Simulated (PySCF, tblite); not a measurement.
**C5H14AlAsO: geometry, infrared bands and NMR shifts**

Wanted: the infrared bands and NMR shifts of C5H14AlAsO (`C[O][Al@@H-]([AsH2+]C)[CH]1CC1`), by calculation.

Programs: tblite 0.8.0 and PySCF 2.14.0, with density-fitted response routines of our own. Each step states its level of theory. These are calculated values for one molecule in the gas phase, unless marked as measured. Atoms count from 0, in the outputs and in this text.

**1. Starting geometry**

22 atoms, charge 0, multiplicity 1; geometry from: force field or distance geometry start.

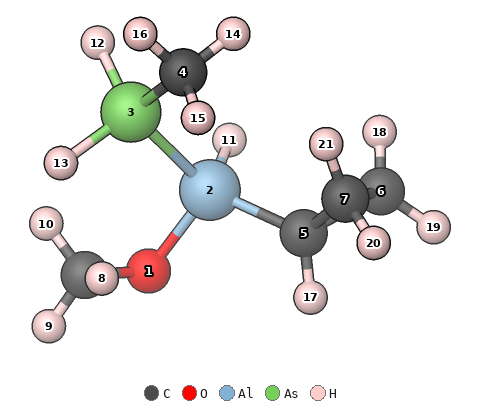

The starting geometry (carbon dark grey, oxygen red, aluminium light blue, arsenic green, hydrogen pink), atoms numbered.

**2. Relaxing the molecule with GFN2-xTB**

The job: settings as JSON, then the geometry in Å.

```
{"job": {"kind": "relax", "xc": "GFN2-xTB", "basis": "xTB"}, "charge": 0, "multiplicity": 1}
C     -1.454800    -2.565700    -0.298200
O     -0.230500    -2.468500    -0.959800
Al     0.248100    -0.690000    -1.000900
As    -1.747400     0.568800    -0.483600
C     -1.487600     2.106100     0.688400
C      1.756000    -0.445300     0.196300
C      2.862600     0.543300    -0.181500
C      1.971600     0.786300     1.031300
H     -1.436200    -2.077400     0.706100
H     -1.742200    -3.619400    -0.153200
H     -2.281400    -2.079600    -0.861400
H      0.667500    -0.371900    -2.515200
H     -2.392600     1.062900    -1.800400
H     -2.766800    -0.395500     0.228300
H     -0.800700     2.879000     0.276900
H     -1.236800     1.838800     1.749900
H     -2.482500     2.616900     0.754700
H      2.191500    -1.400100     0.603300
H      2.676700     1.235400    -1.016700
H      3.914400     0.268600     0.059500
H      2.461500     0.572800     2.010200
H      1.299100     1.654000     0.964900
```

Command:

```sh
$ OMP_NUM_THREADS=1 python probes_run.py task.json out
```

One launch serves the whole session: the jobs run in the order shown.

Output:

```text
step      E/eV     max force
  0    -687.92093    3.820
  1    -688.37678    2.971
  2    -688.94726    1.769
  3    -689.13756    1.217
  4    -689.43383    0.881
  5    -689.50186    0.602
  6    -689.56538    0.481
  7    -689.59772    0.335
  8    -689.62555    0.355
  9    -689.64750    0.304
 10    -689.66827    0.332
 11    -689.68799    0.316
 12    -689.71449    0.421
 13    -689.74471    0.432
 14    -689.77075    0.366
 15    -689.79263    0.424
 16    -689.81453    0.386
 17    -689.83637    0.440
 18    -689.85661    0.412
 19    -689.87386    0.325
 20    -689.89086    0.368
 21    -689.91172    0.400
 22    -689.93393    0.318
 23    -689.95113    0.274
 24    -689.96369    0.259
 25    -689.97468    0.248
 26    -689.98694    0.320
 27    -689.99850    0.308
 28    -690.00813    0.228
 29    -690.01534    0.187
 30    -690.02142    0.163
 31    -690.02698    0.211
 32    -690.03330    0.192
 33    -690.03935    0.201
 34    -690.04653    0.197
 35    -690.05473    0.205
 36    -690.06355    0.310
 37    -690.07177    0.317
 38    -690.07858    0.204
 39    -690.08397    0.140
 40    -690.08850    0.156
 41    -690.09270    0.232
 42    -690.09727    0.246
 43    -690.10223    0.164
 44    -690.10576    0.120
 45    -690.10769    0.106
 46    -690.11039    0.140
 47    -690.11401    0.147
 48    -690.11955    0.204
 49    -690.12557    0.217
 50    -690.13079    0.143
 51    -690.13451    0.133
 52    -690.13716    0.119
 53    -690.13958    0.141
 54    -690.14162    0.114
 55    -690.14310    0.072
 56    -690.14436    0.071
 57    -690.14563    0.082
 58    -690.14688    0.094
 59    -690.14803    0.069
 60    -690.14896    0.075
 61    -690.14967    0.052
 62    -690.15028    0.059
 63    -690.15081    0.056
 64    -690.15130    0.055
 65    -690.15179    0.051
 66    -690.15238    0.068
 67    -690.15320    0.070
 68    -690.15427    0.077
 69    -690.15538    0.075
 70    -690.15631    0.073
 71    -690.15718    0.069
 72    -690.15835    0.072
 73    -690.16001    0.083
 74    -690.16172    0.087
 75    -690.16310    0.069
 76    -690.16420    0.073
 77    -690.16526    0.093
 78    -690.16642    0.081
 79    -690.16744    0.057
 80    -690.16811    0.051
 81    -690.16869    0.056
 82    -690.16936    0.061
 83    -690.17015    0.046
 84    -690.17062    0.036
 85    -690.17085    0.033
 86    -690.17105    0.036
 87    -690.17134    0.056
 88    -690.17170    0.059
 89    -690.17204    0.041
 90    -690.17234    0.039
 91    -690.17266    0.039
 92    -690.17309    0.048
 93    -690.17362    0.047
 94    -690.17422    0.053
 95    -690.17488    0.069
 96    -690.17563    0.077
 97    -690.17651    0.102
 98    -690.17745    0.086
 99    -690.17834    0.058
100    -690.17905    0.061
101    -690.17956    0.061
102    -690.17997    0.073
103    -690.18035    0.050
104    -690.18072    0.049
105    -690.18108    0.061
106    -690.18159    0.083
107    -690.18226    0.081
108    -690.18307    0.087
109    -690.18389    0.089
110    -690.18461    0.073
111    -690.18524    0.079
112    -690.18600    0.102
113    -690.18703    0.114
114    -690.18842    0.084
115    -690.18885    0.047
116    -690.18923    0.037
117    -690.18949    0.041
118    -690.18973    0.042
119    -690.18991    0.042
120    -690.19007    0.040
121    -690.19025    0.031
122    -690.19051    0.045
123    -690.19088    0.065
124    -690.19136    0.067
125    -690.19190    0.065
126    -690.19246    0.058
127    -690.19288    0.051
128    -690.19327    0.041
129    -690.19356    0.042
130    -690.19380    0.032
131    -690.19402    0.038
132    -690.19425    0.031
133    -690.19446    0.034
134    -690.19467    0.036
135    -690.19487    0.034
136    -690.19506    0.032
137    -690.19525    0.038
138    -690.19549    0.039
139    -690.19589    0.053
140    -690.19649    0.062
141    -690.19735    0.058
142    -690.19811    0.048
143    -690.19860    0.049
144    -690.19893    0.056
145    -690.19924    0.053
146    -690.19954    0.035
147    -690.19981    0.033
148    -690.20009    0.050
149    -690.20047    0.071
150    -690.20113    0.084
151    -690.20208    0.084
152    -690.20276    0.065
153    -690.20330    0.060
154    -690.20374    0.062
155    -690.20424    0.053
156    -690.20472    0.051
157    -690.20523    0.036
158    -690.20560    0.040
159    -690.20615    0.044
160    -690.20698    0.058
161    -690.20817    0.057
162    -690.20949    0.068
163    -690.21059    0.074
164    -690.21083    0.112
165    -690.21233    0.074
166    -690.21322    0.064
167    -690.21461    0.079
168    -690.21583    0.079
169    -690.21753    0.109
170    -690.21951    0.118
171    -690.22164    0.167
172    -690.22012    0.155
173    -690.22501    0.157
174    -690.22693    0.115
175    -690.23467    0.120
176    -690.23766    0.150
177    -690.24217    0.192
178    -690.24539    0.145
179    -690.24718    0.206
180    -690.24993    0.099
181    -690.25329    0.070
182    -690.25598    0.089
183    -690.25754    0.112
184    -690.25865    0.136
185    -690.25992    0.071
186    -690.26135    0.100
187    -690.26266    0.091
188    -690.26369    0.090
189    -690.26439    0.051
190    -690.26469    0.046
191    -690.26497    0.043
192    -690.26516    0.027
193    -690.26528    0.019
194    -690.26538    0.024
195    -690.26549    0.024
196    -690.26561    0.024
197    -690.26574    0.022
198    -690.26591    0.031
199    -690.26612    0.033
200    -690.26637    0.049
201    -690.26661    0.036
202    -690.26682    0.026
203    -690.26702    0.038
204    -690.26721    0.037
205    -690.26743    0.042
206    -690.26765    0.037
207    -690.26789    0.031
208    -690.26821    0.043
209    -690.26854    0.041
210    -690.26890    0.042
211    -690.26929    0.047
212    -690.26980    0.055
213    -690.27045    0.055
214    -690.27131    0.061
215    -690.27229    0.076
216    -690.27358    0.102
217    -690.27500    0.098
218    -690.27668    0.085
219    -690.27771    0.099
220    -690.27867    0.089
221    -690.27941    0.051
222    -690.28003    0.047
223    -690.28042    0.065
224    -690.28102    0.081
225    -690.28194    0.061
226    -690.28258    0.075
227    -690.28320    0.091
228    -690.28401    0.094
229    -690.28499    0.076
230    -690.28579    0.069
231    -690.28655    0.063
232    -690.28739    0.111
233    -690.28778    0.164
234    -690.28903    0.090
235    -690.29014    0.089
236    -690.29132    0.078
237    -690.29241    0.068
238    -690.29308    0.082
239    -690.29368    0.043
240    -690.29412    0.047
241    -690.29456    0.041
242    -690.29484    0.034
243    -690.29512    0.033
244    -690.29532    0.026
245    -690.29551    0.028
246    -690.29564    0.025
247    -690.29574    0.018
248    -690.29584    0.023
249    -690.29593    0.024
250    -690.29601    0.025
251    -690.29610    0.021
252    -690.29623    0.026
253    -690.29642    0.027
254    -690.29671    0.039
255    -690.29709    0.044
256    -690.29754    0.043
257    -690.29803    0.042
258    -690.29852    0.036
259    -690.29891    0.026
260    -690.29917    0.026
261    -690.29934    0.031
262    -690.29952    0.036
263    -690.29975    0.037
264    -690.30003    0.038
265    -690.30037    0.039
266    -690.30073    0.045
267    -690.30106    0.042
268    -690.30142    0.044
269    -690.30180    0.044
270    -690.30218    0.044
271    -690.30253    0.043
272    -690.30287    0.034
273    -690.30318    0.036
274    -690.30351    0.039
275    -690.30385    0.045
276    -690.30420    0.038
277    -690.30443    0.028
278    -690.30459    0.024
279    -690.30469    0.021
280    -690.30477    0.018
281    -690.30483    0.012
282    -690.30487    0.013
283    -690.30491    0.015
284    -690.30494    0.012
285    -690.30496    0.010
```

Wall time 4.7 s (1 thread of Arm Neoverse N1, shared host).

Step by step: (not every step is listed)

| step | energy from step 0 (eV) | largest force (eV/Å) |
| --- | --- | --- |
| 0 | 0.0000 | 3.8197 |
| 1 | -0.4559 | 2.9711 |
| 2 | -1.0263 | 1.7690 |
| 3 | -1.2166 | 1.2168 |
| 4 | -1.5129 | 0.8807 |
| 5 | -1.5809 | 0.6019 |
| 6 | -1.6445 | 0.4808 |
| 7 | -1.6768 | 0.3353 |
| 8 | -1.7046 | 0.3552 |
| 35 | -2.1338 | 0.2054 |
| 62 | -2.2293 | 0.0587 |
| 89 | -2.2511 | 0.0409 |
| 116 | -2.2683 | 0.0367 |
| 143 | -2.2777 | 0.0494 |
| 170 | -2.2986 | 0.1184 |
| 197 | -2.3448 | 0.0222 |
| 224 | -2.3601 | 0.0806 |
| 251 | -2.3752 | 0.0212 |
| 278 | -2.3837 | 0.0237 |
| 280 | -2.3838 | 0.0183 |
| 281 | -2.3839 | 0.0124 |
| 282 | -2.3839 | 0.0128 |
| 283 | -2.3840 | 0.0152 |
| 284 | -2.3840 | 0.0120 |
| 285 | -2.3840 | 0.0100 |

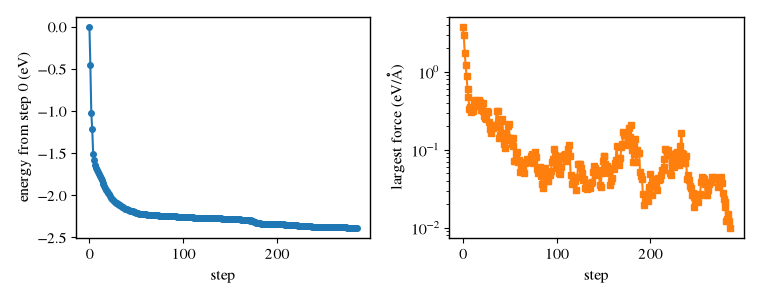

Energy and largest force along the relaxation.

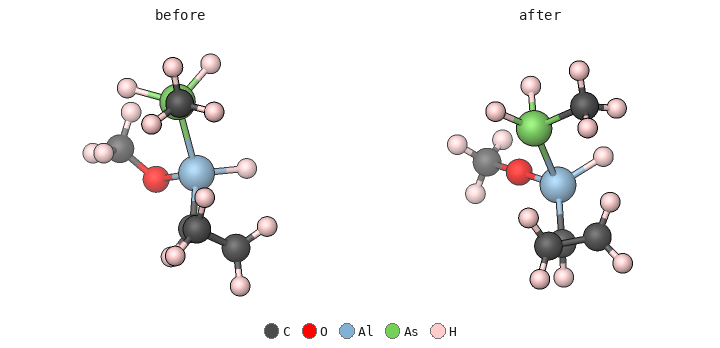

Before and after, at one scale.

Distances of close pairs at the start and the end, largest changes first:

| bond | before (Å) | after (Å) | change (Å) |
| --- | --- | --- | --- |
| Al2–As3 | 2.415 | 2.637 | +0.222 |
| O1–Al2 | 1.842 | 1.651 | -0.191 |
| As3–H13 | 1.573 | 1.508 | -0.065 |
| As3–H12 | 1.547 | 1.487 | -0.060 |
| Al2–C5 | 1.941 | 1.992 | +0.051 |
| Al2–H11 | 1.603 | 1.561 | -0.043 |
| C6–C7 | 1.524 | 1.487 | -0.038 |
| C5–H17 | 1.126 | 1.091 | -0.035 |

The next job starts from the end point, and lists it.

**3. Vibrational analysis with GFN2-xTB**

The job: settings as JSON, then the geometry in Å.

```
{"job": {"kind": "ir", "xc": "GFN2-xTB", "basis": "xTB"}, "charge": 0, "multiplicity": 1}
C     -1.447708    -3.392195    -0.775880
O     -0.692454    -2.218285    -0.769489
Al     0.231628    -0.850043    -0.788211
As    -1.352177     0.842205     0.470082
C     -1.203454     2.721268    -0.083715
C      1.918766    -0.551945     0.228012
C      2.288685     0.912689     0.100715
C      1.966545     0.349436     1.438126
H     -2.226509    -3.343335    -0.009489
H     -0.807086    -4.253838    -0.571886
H     -1.920573    -3.528297    -1.751885
H      0.031525     0.041715    -2.053122
H     -2.582889     0.550984    -0.312315
H     -2.171762     1.101865     1.709208
H     -0.811300     2.752492    -1.100743
H     -0.503745     3.244176     0.570466
H     -2.168295     3.226768    -0.054844
H      2.780415    -1.218229     0.172844
H      1.548188     1.565437    -0.360335
H      3.308666     1.197784    -0.113939
H      2.774039     0.218964     2.145936
H      1.029086     0.649770     1.909616
```

Output:

```text
mode    cm-1     km/mol
  1      17.2      0.01
  2      41.9      1.49
  3      51.9      0.60
  4      64.8      0.50
  5      79.8      0.59
  6      91.7      1.28
  7     117.8      0.53
  8     151.1      0.27
  9     161.7      1.81
 10     176.6      1.28
 11     205.8      2.94
 12     226.3     16.32
 13     252.7      6.69
 14     279.5     30.31
 15     521.0     25.44
 16     558.7    408.09
 17     574.1     52.54
 18     607.6     60.28
 19     638.2      6.66
 20     681.3      7.43
 21     724.1    166.02
 22     812.1      5.52
 23     822.3      9.20
 24     870.4    161.29
 25     897.7     77.51
 26     917.4      0.74
 27     963.3     20.43
 28     981.4     16.25
 29     983.5    164.95
 30    1044.4      1.24
 31    1057.2      1.73
 32    1111.0      0.23
 33    1143.1      0.15
 34    1144.2      0.05
 35    1156.6      0.67
 36    1211.5    223.08
 37    1221.4     51.09
 38    1294.0      2.23
 39    1302.2      5.27
 40    1418.2      0.47
 41    1432.7      0.07
 42    1439.3      1.65
 43    1448.1      2.18
 44    1473.8      1.02
 45    1483.1      1.88
 46    1484.6      2.71
 47    1691.0    254.82
 48    1866.0    811.32
 49    2016.1    504.43
 50    2919.2     71.95
 51    2941.7     40.90
 52    2950.3     15.63
 53    2951.1     83.69
 54    2955.3     73.40
 55    2963.5     53.30
 56    2966.9     22.51
 57    2975.3      9.88
 58    2981.2     19.87
 59    3058.9     33.94
 60    3071.4     75.78
```

It took 1.9 s on 1 thread of Arm Neoverse N1, shared host.

The strongest bands and the atoms that carry them (share of the mass-weighted mode):

| cm⁻¹ | km/mol | atoms |
| --- | --- | --- |
| 559 | 408.1 | H11 68 %, Al2 10 % |
| 724 | 166.0 | Al2 46 %, H11 25 %, C0 17 % |
| 870 | 161.3 | H16 32 %, H13 20 %, C4 15 %, H14 15 % |
| 984 | 164.9 | H12 49 %, H13 47 % |
| 1212 | 223.1 | O1 55 %, C0 30 % |
| 1691 | 254.8 | H11 96 % |
| 1866 | 811.3 | H13 99 % |
| 2016 | 504.4 | H12 99 % |

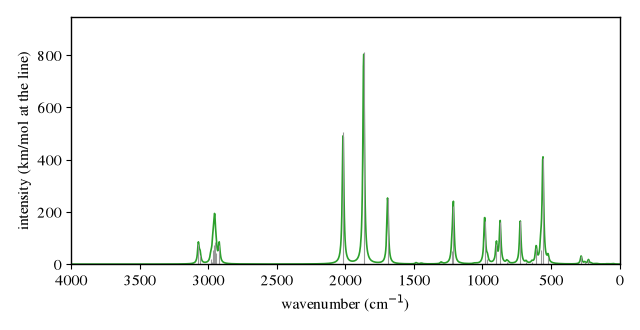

The infrared spectrum from these modes, unscaled. Lines are broadened to a width of 14 cm⁻¹ (Lorentzian).

(Continued in part 2 of 2.)
